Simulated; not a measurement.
Molecular dynamics, with input and output: C2H8AlFS (part 3 of 4)

The same run, continued: C2H8AlFS; RKS PBE-D4/def2-SVP.

Geometry of the input (Å):
```
Al -0.6165  -0.1492  0.0073
C  1.1065  -0.1286  1.1560
C  -0.3657  -0.8821  -1.7692
F  -1.8959  -0.5741  0.9812
H  0.4053  1.2158  0.7295
S  -0.5661  2.2560  0.0460
H  2.0293  -0.0875  0.5737
H  0.9308  -1.1833  1.4228
H  1.2689  0.3706  2.1149
H  0.4493  -0.3825  -2.3006
H  -0.1281  -1.9494  -1.7312
H  -1.2714  -0.7696  -2.3714
H  -1.3464  2.2640  1.1410
```

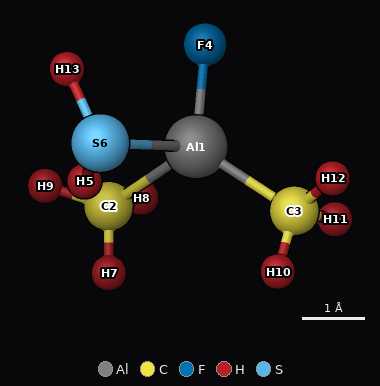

Figure 1. The geometry at step 44 of the log (ball-and-stick view, seen at a tilt; atoms are numbered from 1 in the order of the input).

Trajectory as extended XYZ, continued
```
13
Properties=species:S:1:pos:R:3:forces:R:3 step=30 time_fs=15.0 energy=-22332.70707 temperature=107.6
Al   -0.5866   -0.1645    0.0232   -0.0793  -0.4660   0.4651
C     1.1317   -0.1398    1.1759    0.0722  -0.8267  -0.3294
C    -0.3778   -0.8698   -1.7888   -0.4557  -0.4113  -0.1723
F    -1.9405   -0.5891    0.9837    0.3214   0.1655  -0.2370
H     0.4254    1.3928    0.7245   -0.0929   0.1108  -0.2128
S    -0.5752    2.2726    0.0320    0.3862   0.2651  -0.3913
H     2.0835   -0.1223    0.5959   -0.1393   0.1929  -0.0288
H     1.0069   -1.2454    1.4051    0.0468   0.5166   0.2181
H     1.3157    0.3801    2.1393   -0.1374  -0.1387   0.0450
H     0.4941   -0.3867   -2.2805   -0.1639  -0.0523  -0.1887
H    -0.2235   -1.9830   -1.8248    0.1172   0.4210   0.1972
H    -1.3192   -0.7139   -2.3883    0.5264   0.1975   0.1695
H    -1.2737    2.3088    1.1759   -0.4016   0.0256   0.4654
13
Properties=species:S:1:pos:R:3:forces:R:3 step=32 time_fs=16.0 energy=-22332.68864 temperature=94.8
Al   -0.5838   -0.1659    0.0246   -0.1449  -0.5506   0.5172
C     1.1323   -0.1429    1.1777    0.3631  -0.7011  -0.2540
C    -0.3786   -0.8678   -1.7901   -0.2994  -0.4096  -0.3383
F    -1.9440   -0.5901    0.9842    0.3951   0.1970  -0.2927
H     0.4212    1.4033    0.7057   -0.0344   0.1346  -0.1222
S    -0.5755    2.2743    0.0313    0.2084   0.3301  -0.2824
H     2.0924   -0.1250    0.5915   -0.3879   0.2186   0.1285
H     1.0183   -1.2538    1.3975    0.0481   0.5951   0.2915
H     1.3154    0.3994    2.1443   -0.2023  -0.3959  -0.2857
H     0.5079   -0.3848   -2.2824   -0.4727  -0.2087  -0.0656
H    -0.2363   -1.9864   -1.8311    0.1644   0.5225   0.2288
H    -1.3261   -0.7199   -2.3884    0.6268   0.2627   0.1892
H    -1.2808    2.3146    1.1805   -0.2642   0.0053   0.2858
13
Properties=species:S:1:pos:R:3:forces:R:3 step=33 time_fs=16.5 energy=-22332.68021 temperature=89.0
Al   -0.5824   -0.1667    0.0254   -0.1721  -0.5916   0.5384
C     1.1326   -0.1447    1.1786    0.4651  -0.6071  -0.2345
C    -0.3791   -0.8670   -1.7909   -0.2078  -0.3788  -0.3723
F    -1.9456   -0.5906    0.9844    0.4282   0.2112  -0.3177
H     0.4189    1.4091    0.6958    0.0019   0.1407  -0.0701
S    -0.5757    2.2752    0.0308    0.0914   0.3714  -0.2032
H     2.0956   -0.1255    0.5897   -0.4740   0.2284   0.1845
H     1.0242   -1.2558    1.3947    0.0446   0.5806   0.3303
H     1.3146    0.4078    2.1460   -0.2258  -0.4986  -0.4130
H     0.5133   -0.3845   -2.2836   -0.5891  -0.2657  -0.0177
H    -0.2421   -1.9862   -1.8334    0.1900   0.5208   0.2404
H    -1.3273   -0.7221   -2.3878    0.6218   0.2959   0.1697
H    -1.2854    2.3176    1.1840   -0.1744  -0.0072   0.1651
13
Properties=species:S:1:pos:R:3:forces:R:3 step=34 time_fs=17.0 energy=-22332.67460 temperature=85.1
Al   -0.5810   -0.1676    0.0262   -0.1951  -0.6315   0.5563
C     1.1331   -0.1466    1.1794    0.5299  -0.4998  -0.2318
C    -0.3797   -0.8662   -1.7918   -0.1154  -0.3313  -0.3698
F    -1.9472   -0.5910    0.9846    0.4585   0.2244  -0.3408
H     0.4166    1.4152    0.6857    0.0424   0.1425  -0.0144
S    -0.5758    2.2761    0.0304   -0.0363   0.4176  -0.1195
H     2.0977   -0.1255    0.5884   -0.5282   0.2362   0.2213
H     1.0302   -1.2565    1.3926    0.0388   0.5311   0.3696
H     1.3133    0.4150    2.1467   -0.2418  -0.5770  -0.5045
H     0.5173   -0.3848   -2.2849   -0.6711  -0.3042   0.0166
H    -0.2475   -1.9848   -1.8351    0.2158   0.4839   0.2490
H    -1.3270   -0.7235   -2.3868    0.5806   0.3287   0.1316
H    -1.2904    2.3205    1.1878   -0.0782  -0.0206   0.0364
13
Properties=species:S:1:pos:R:3:forces:R:3 step=36 time_fs=18.0 energy=-22332.67515 temperature=85.5
Al   -0.5783   -0.1695    0.0280   -0.2286  -0.7061   0.5825
C     1.1343   -0.1506    1.1808    0.5370  -0.2693  -0.2817
C    -0.3808   -0.8648   -1.7937    0.0505  -0.1984  -0.2572
F    -1.9502   -0.5919    0.9847    0.5111   0.2477  -0.3808
H     0.4125    1.4283    0.6657    0.1328   0.1321   0.1036
S    -0.5761    2.2780    0.0296   -0.2997   0.5207   0.0292
H     2.0979   -0.1238    0.5873   -0.5335   0.2457   0.2310
H     1.0425   -1.2542    1.3914    0.0221   0.3403   0.4455
H     1.3088    0.4251    2.1443   -0.2492  -0.6479  -0.5651
H     0.5203   -0.3877   -2.2873   -0.7178  -0.3195   0.0381
H    -0.2567   -1.9787   -1.8368    0.2637   0.3142   0.2567
H    -1.3225   -0.7239   -2.3839    0.4012   0.3890   0.0080
H    -1.3007    2.3262    1.1955    0.1105  -0.0485  -0.2098
13
Properties=species:S:1:pos:R:3:forces:R:3 step=37 time_fs=18.5 energy=-22332.68096 temperature=89.6
Al   -0.5770   -0.1705    0.0290   -0.2392  -0.7402   0.5910
C     1.1351   -0.1527    1.1815    0.4786  -0.1601  -0.3339
C    -0.3814   -0.8642   -1.7947    0.1130  -0.1213  -0.1530
F    -1.9516   -0.5922    0.9848    0.5333   0.2577  -0.3978
H     0.4108    1.4354    0.6559    0.1803   0.1207   0.1633
S    -0.5762    2.2791    0.0291   -0.4240   0.5744   0.0819
H     2.0961   -0.1221    0.5876   -0.4848   0.2475   0.2040
H     1.0487   -1.2517    1.3923    0.0127   0.2100   0.4795
H     1.3057    0.4279    2.1411   -0.2409  -0.6370  -0.5315
H     0.5192   -0.3903   -2.2884   -0.6797  -0.2957   0.0239
H    -0.2603   -1.9744   -1.8367    0.2834   0.1915   0.2559
H    -1.3187   -0.7227   -2.3824    0.2739   0.4143  -0.0705
H    -1.3056    2.3289    1.1987    0.1936  -0.0618  -0.3128
13
Properties=species:S:1:pos:R:3:forces:R:3 step=39 time_fs=19.5 energy=-22332.69824 temperature=101.7
Al   -0.5744   -0.1728    0.0311   -0.2493  -0.7993   0.5995
C     1.1370   -0.1571    1.1825    0.2493   0.0037  -0.4858
C    -0.3825   -0.8630   -1.7969    0.1663   0.0256   0.1211
F    -1.9542   -0.5928    0.9846    0.5697   0.2747  -0.4255
H     0.4089    1.4504    0.6377    0.2712   0.0902   0.2765
S    -0.5767    2.2813    0.0283   -0.6331   0.6762   0.1267
H     2.0892   -0.1169    0.5896   -0.2972   0.2454   0.0934
H     1.0612   -1.2455    1.3976   -0.0034  -0.0771   0.5317
H     1.2977    0.4289    2.1310   -0.2031  -0.5220  -0.3417
H     0.5124   -0.3975   -2.2905   -0.4862  -0.1902  -0.0525
H    -0.2656   -1.9648   -1.8347    0.3078  -0.0897   0.2454
H    -1.3094   -0.7174   -2.3800   -0.0126   0.4477  -0.2344
H    -1.3138    2.3339    1.2028    0.3205  -0.0852  -0.4542
13
Properties=species:S:1:pos:R:3:forces:R:3 step=40 time_fs=20.0 energy=-22332.70716 temperature=108.0
Al   -0.5732   -0.1740    0.0323   -0.2494  -0.8234   0.5998
C     1.1380   -0.1592    1.1829    0.0893   0.0401  -0.5799
C    -0.3830   -0.8624   -1.7980    0.1454   0.0825   0.2729
F    -1.9554   -0.5931    0.9845    0.5841   0.2816  -0.4364
H     0.4089    1.4582    0.6296    0.3102   0.0741   0.3266
S    -0.5770    2.2824    0.0279   -0.7093   0.7193   0.1164
H     2.0846   -0.1134    0.5910   -0.1685   0.2415   0.0165
H     1.0675   -1.2426    1.4022   -0.0079  -0.2113   0.5456
H     1.2930    0.4275    2.1246   -0.1757  -0.4218  -0.1934
H     0.5071   -0.4018   -2.2916   -0.3390  -0.1137  -0.1110
H    -0.2671   -1.9601   -1.8329    0.3098  -0.2266   0.2359
H    -1.3046   -0.7131   -2.3795   -0.1489   0.4520  -0.3059
H    -1.3169    2.3360    1.2032    0.3600  -0.0943  -0.4870
13
Properties=species:S:1:pos:R:3:forces:R:3 step=41 time_fs=20.5 energy=-22332.71527 temperature=113.7
Al   -0.5719   -0.1753    0.0335   -0.2466  -0.8431   0.5976
C     1.1390   -0.1614    1.1832   -0.0896   0.0361  -0.6799
C    -0.3834   -0.8618   -1.7990    0.0880   0.1207   0.4199
F    -1.9565   -0.5933    0.9843    0.5959   0.2875  -0.4453
H     0.4096    1.4663    0.6222    0.3415   0.0600   0.3700
S    -0.5773    2.2836    0.0275   -0.7619   0.7539   0.0848
H     2.0796   -0.1093    0.5924   -0.0269   0.2357  -0.0681
H     1.0737   -1.2401    1.4080   -0.0088  -0.3234   0.5484
H     1.2878    0.4251    2.1178   -0.1448  -0.2990  -0.0192
H     0.5010   -0.4065   -2.2930   -0.1681  -0.0269  -0.1787
H    -0.2679   -1.9559   -1.8304    0.3037  -0.3452   0.2238
H    -1.3002   -0.7077   -2.3798   -0.2643   0.4453  -0.3608
H    -1.3190    2.3380    1.2025    0.3819  -0.1015  -0.4926
13
Properties=species:S:1:pos:R:3:forces:R:3 step=43 time_fs=21.5 energy=-22332.73034 temperature=124.4
Al   -0.5695   -0.1782    0.0360   -0.2343  -0.8681   0.5859
C     1.1410   -0.1657    1.1833   -0.4539  -0.0993  -0.8676
C    -0.3843   -0.8605   -1.8007   -0.1247   0.1313   0.6513
F    -1.9585   -0.5936    0.9837    0.6124   0.2959  -0.4573
H     0.4136    1.4827    0.6102    0.3718   0.0450   0.4310
S    -0.5782    2.2863    0.0267   -0.7843   0.7885  -0.0369
H     2.0696   -0.0994    0.5946    0.2525   0.2167  -0.2318
H     1.0861   -1.2377    1.4237    0.0028  -0.4409   0.5127
H     1.2766    0.4183    2.1044   -0.0809  -0.0180   0.3575
H     0.4881   -0.4157   -2.2973    0.1958   0.1514  -0.3175
H    -0.2673   -1.9504   -1.8239    0.2645  -0.4858   0.1911
H    -1.2935   -0.6939   -2.3830   -0.3926   0.3925  -0.3966
H    -1.3206    2.3411    1.1976    0.3710  -0.1091  -0.4219
13
Properties=species:S:1:pos:R:3:forces:R:3 step=44 time_fs=22.0 energy=-22332.73942 temperature=130.9
Al   -0.5684   -0.1798    0.0374   -0.2256  -0.8729   0.5763
C     1.1418   -0.1678    1.1831   -0.6104  -0.2192  -0.9356
C    -0.3848   -0.8598   -1.8014   -0.2602   0.1073   0.7139
F    -1.9594   -0.5938    0.9834    0.6171   0.2986  -0.4605
H     0.4168    1.4911    0.6057    0.3669   0.0474   0.4462
S    -0.5787    2.2877    0.0263   -0.7508   0.7853  -0.1225
H     2.0654   -0.0937    0.5949    0.3666   0.2024  -0.2948
H     1.0923   -1.2380    1.4334    0.0152  -0.4352   0.4716
H     1.2706    0.4148    2.0988   -0.0527   0.1180   0.5271
H     0.4821   -0.4199   -2.3005    0.3582   0.2272  -0.3732
H    -0.2661   -1.9493   -1.8200    0.2314  -0.4941   0.1703
H    -1.2915   -0.6855   -2.3861   -0.3947   0.3446  -0.3714
H    -1.3200    2.3423    1.1936    0.3389  -0.1094  -0.3475
13
Properties=species:S:1:pos:R:3:forces:R:3 step=46 time_fs=23.0 energy=-22332.76614 temperature=149.8
Al   -0.5661   -0.1831    0.0402   -0.2046  -0.8672   0.5495
C     1.1432   -0.1723    1.1822   -0.8051  -0.4921  -0.9664
C    -0.3859   -0.8584   -1.8023   -0.5068   0.0338   0.6978
F    -1.9609   -0.5939    0.9824    0.6196   0.3006  -0.4613
H     0.4260    1.5082    0.5999    0.3129   0.0764   0.4434
S    -0.5799    2.2906    0.0255   -0.5954   0.7352  -0.3285
H     2.0598   -0.0809    0.5934    0.4900   0.1604  -0.3465
H     1.1049   -1.2416    1.4560    0.0505  -0.3011   0.3441
H     1.2584    0.4087    2.0916   -0.0137   0.3189   0.7383
H     0.4729   -0.4265   -2.3097    0.5654   0.3135  -0.4148
H    -0.2620   -1.9505   -1.8110    0.1428  -0.3842   0.1189
H    -1.2902   -0.6664   -2.3947   -0.2833   0.2091  -0.2417
H    -1.3166    2.3439    1.1832    0.2277  -0.1033  -0.1328
13
Properties=species:S:1:pos:R:3:forces:R:3 step=47 time_fs=23.5 energy=-22332.78375 temperature=162.1
Al   -0.5650   -0.1849    0.0417   -0.1927  -0.8572   0.5321
C     1.1436   -0.1747    1.1814   -0.8269  -0.6095  -0.9136
C    -0.3866   -0.8576   -1.8026   -0.5836   0.0019   0.6172
F    -1.9616   -0.5939    0.9819    0.6174   0.3001  -0.4588
H     0.4318    1.5171    0.5986    0.2647   0.1027   0.4261
S    -0.5806    2.2922    0.0250   -0.4792   0.6899  -0.4404
H     2.0587   -0.0739    0.5914    0.4872   0.1314  -0.3270
H     1.1114   -1.2447    1.4686    0.0709  -0.1881   0.2616
H     1.2522    0.4067    2.0905   -0.0048   0.3641   0.7520
H     0.4703   -0.4287   -2.3158    0.5889   0.3143  -0.3882
H    -0.2594   -1.9526   -1.8060    0.0905  -0.2782   0.0885
H    -1.2907   -0.6560   -2.3999   -0.1860   0.1260  -0.1482
H    -1.3140    2.3443    1.1774    0.1538  -0.0975  -0.0012
13
Properties=species:S:1:pos:R:3:forces:R:3 step=48 time_fs=24.0 energy=-22332.80227 temperature=175.1
Al   -0.5639   -0.1867    0.0433   -0.1800  -0.8430   0.5119
C     1.1439   -0.1772    1.1805   -0.7972  -0.6941  -0.8125
C    -0.3874   -0.8569   -1.8027   -0.6140  -0.0170   0.4949
F    -1.9621   -0.5938    0.9813    0.6127   0.2986  -0.4546
H     0.4381    1.5261    0.5983    0.2045   0.1358   0.3993
S    -0.5813    2.2938    0.0246   -0.3444   0.6336  -0.5509
H     2.0588   -0.0665    0.5886    0.4408   0.0965  -0.2770
H     1.1180   -1.2481    1.4819    0.0916  -0.0588   0.1709
H     1.2460    0.4056    2.0913   -0.0023   0.3667   0.6973
H     0.4691   -0.4302   -2.3228    0.5553   0.2860  -0.3274
H    -0.2565   -1.9554   -1.8008    0.0356  -0.1513   0.0554
H    -1.2916   -0.6453   -2.4056   -0.0756   0.0372  -0.0455
H    -1.3110    2.3445    1.1717    0.0729  -0.0902   0.1382
13
Properties=species:S:1:pos:R:3:forces:R:3 step=50 time_fs=25.0 energy=-22332.83198 temperature=195.8
Al   -0.5617   -0.1907    0.0465   -0.1515  -0.8045   0.4633
C     1.1439   -0.1827    1.1781   -0.6128  -0.7386  -0.4915
C    -0.3894   -0.8554   -1.8027   -0.5303  -0.0022   0.1705
F    -1.9630   -0.5936    0.9799    0.5960   0.2927  -0.4404
H     0.4522    1.5454    0.6005    0.0594   0.2156   0.3231
S    -0.5827    2.2972    0.0235   -0.0498   0.4992  -0.7395
H     2.0618   -0.0513    0.5813    0.2440   0.0113  -0.1052
H     1.1319   -1.2551    1.5094    0.1292   0.2026  -0.0198
H     1.2335    0.4059    2.0976   -0.0104   0.2602   0.4120
H     0.4704   -0.4312   -2.3389    0.3481   0.1606  -0.1195
H    -0.2508   -1.9617   -1.7901   -0.0738   0.1190  -0.0161
H    -1.2937   -0.6239   -2.4169    0.1404  -0.1424   0.1568
H    -1.3047    2.3443    1.1614   -0.0884  -0.0734   0.4063
13
Properties=species:S:1:pos:R:3:forces:R:3 step=51 time_fs=25.5 energy=-22332.83899 temperature=200.7
Al   -0.5607   -0.1927    0.0482   -0.1352  -0.7816   0.4349
C     1.1438   -0.1856    1.1768   -0.4823  -0.7004  -0.2955
C    -0.3906   -0.8547   -1.8026   -0.4292   0.0308  -0.0039
F    -1.9634   -0.5935    0.9791    0.5838   0.2883  -0.4307
H     0.4596    1.5557    0.6029   -0.0189   0.2584   0.2772
S    -0.5835    2.2989    0.0229    0.0919   0.4273  -0.8016
H     2.0644   -0.0435    0.5771    0.1144  -0.0364   0.0013
H     1.1393   -1.2581    1.5232    0.1445   0.3149  -0.1118
H     1.2273    0.4071    2.1024   -0.0171   0.1698   0.2121
H     0.4725   -0.4310   -2.3476    0.2019   0.0785   0.0112
H    -0.2481   -1.9645   -1.7847   -0.1245   0.2411  -0.0526
H    -1.2944   -0.6136   -2.4221    0.2275  -0.2259   0.2433
H    -1.3018    2.3439    1.1576   -0.1568  -0.0649   0.5159
13
Properties=species:S:1:pos:R:3:forces:R:3 step=52 time_fs=26.0 energy=-22332.84006 temperature=201.5
Al   -0.5597   -0.1949    0.0499   -0.1172  -0.7574   0.4040
C     1.1435   -0.1887    1.1754   -0.3442  -0.6302  -0.0946
C    -0.3918   -0.8540   -1.8025   -0.3027   0.0774  -0.1676
F    -1.9637   -0.5933    0.9783    0.5689   0.2832  -0.4193
H     0.4669    1.5666    0.6058   -0.0964   0.3007   0.2285
S    -0.5842    2.3007    0.0222    0.2176   0.3564  -0.8322
H     2.0672   -0.0359    0.5729   -0.0203  -0.0849   0.1100
H     1.1471   -1.2603    1.5368    0.1571   0.4048  -0.1968
H     1.2210    0.4087    2.1077   -0.0233   0.0701  -0.0007
H     0.4751   -0.4307   -2.3562    0.0484  -0.0056   0.1466
H    -0.2457   -1.9668   -1.7795   -0.1704   0.3432  -0.0881
H    -1.2945   -0.6039   -2.4267    0.2917  -0.3008   0.3134
H    -1.2992    2.3433    1.1550   -0.2092  -0.0568   0.5967
13
Properties=species:S:1:pos:R:3:forces:R:3 step=54 time_fs=27.0 energy=-22332.83106 temperature=195.4
Al   -0.5576   -0.1994    0.0535   -0.0747  -0.7081   0.3351
C     1.1428   -0.1953    1.1725   -0.0929  -0.4268   0.2728
C    -0.3945   -0.8524   -1.8025   -0.0179   0.1975  -0.4181
F    -1.9640   -0.5928    0.9765    0.5313   0.2706  -0.3914
H     0.4806    1.5908    0.6133   -0.2359   0.3764   0.1298
S    -0.5857    2.3044    0.0206    0.3926   0.2273  -0.7788
H     2.0724   -0.0213    0.5656   -0.2630  -0.1757   0.3024
H     1.1638   -1.2616    1.5623    0.1735   0.4992  -0.3348
H     1.2082    0.4121    2.1178   -0.0308  -0.1147  -0.3969
H     0.4802   -0.4302   -2.3720   -0.2258  -0.1519   0.3946
H    -0.2422   -1.9688   -1.7698   -0.2436   0.4648  -0.1523
H    -1.2926   -0.5866   -2.4336    0.3368  -0.4160   0.3923
H    -1.2957    2.3418    1.1542   -0.2497  -0.0426   0.6455
13
Properties=species:S:1:pos:R:3:forces:R:3 step=55 time_fs=27.5 energy=-22332.82647 temperature=192.3
Al   -0.5566   -0.2017    0.0553   -0.0498  -0.6845   0.2973
C     1.1424   -0.1987    1.1712    0.0027  -0.3090   0.4211
C    -0.3958   -0.8516   -1.8026    0.1224   0.2646  -0.4890
F    -1.9640   -0.5925    0.9755    0.5085   0.2634  -0.3751
H     0.4867    1.6042    0.6176   -0.2919   0.4070   0.0829
S    -0.5863    2.3062    0.0198    0.4333   0.1728  -0.6927
H     2.0742   -0.0146    0.5630   -0.3547  -0.2137   0.3740
H     1.1727   -1.2605    1.5739    0.1778   0.4991  -0.3836
H     1.2017    0.4135    2.1217   -0.0317  -0.1841  -0.5547
H     0.4821   -0.4304   -2.3787   -0.3266  -0.2042   0.4928
H    -0.2413   -1.9681   -1.7655   -0.2694   0.4780  -0.1791
H    -1.2904   -0.5795   -2.4357    0.3145  -0.4529   0.3980
H    -1.2949    2.3409    1.1562   -0.2350  -0.0365   0.6081
13
Properties=species:S:1:pos:R:3:forces:R:3 step=57 time_fs=28.5 energy=-22332.82937 temperature=194.3
Al   -0.5546   -0.2066    0.0590    0.0075  -0.6426   0.2163
C     1.1417   -0.2056    1.1688    0.1071  -0.0710   0.6225
C    -0.3984   -0.8498   -1.8031    0.3665   0.3995  -0.5032
F    -1.9640   -0.5918    0.9734    0.4552   0.2476  -0.3384
H     0.4966    1.6339    0.6266   -0.3650   0.4483   0.0011
S    -0.5876    2.3099    0.0179    0.4196   0.0894  -0.4234
H     2.0751   -0.0029    0.5604   -0.4537  -0.2657   0.4494
H     1.1919   -1.2548    1.5943    0.1804   0.4035  -0.4346
H     1.1885    0.4149    2.1251   -0.0296  -0.2549  -0.7534
H     0.4833   -0.4324   -2.3883   -0.4273  -0.2545   0.6152
H    -0.2415   -1.9635   -1.7581   -0.2980   0.4064  -0.2183
H    -1.2839   -0.5684   -2.4370    0.1831  -0.4811   0.3422
H    -1.2947    2.3388    1.1642   -0.1459  -0.0249   0.4246
```

The run behind this (13 atoms in its input) took 52 s (wall time) on 8 threads of Arm Neoverse V2. Command: `dft run in.yaml --threads 8 --pin off --events-out ev --progress --plain --max-ram 19148MiB`. The host was shared, and the program was a development build.
